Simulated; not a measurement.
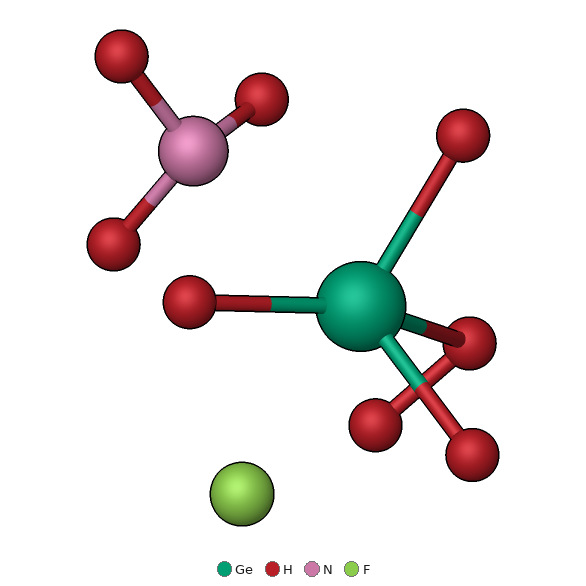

Sticks follow a distance rule. Harmonic vibrations computed with RKS PBE0-D4/def2-TZVP at a stationary point of the same level.

How many imaginary frequencies does it have?

Answer. A first-order saddle point: one imaginary frequency, 1012i cm⁻¹.

List the wavenumbers.

Answer. 27 modes: 1012i, 101, 139, 191, 337, 386, 478, 491, 602, 732, 812, 841, 878, 934, 965, 1132, 1234, 1579, 1639, 1665, 1977, 2096, 2103, 2120, 3482, 3620, 3627 cm⁻¹.

Timing: the PBE0-D4/def2-TZVP vibrational analysis behind this (11 atoms in its input) needed 77 s (wall time) on 4 threads of Arm Neoverse V2. The host was shared, and the program was a development build.
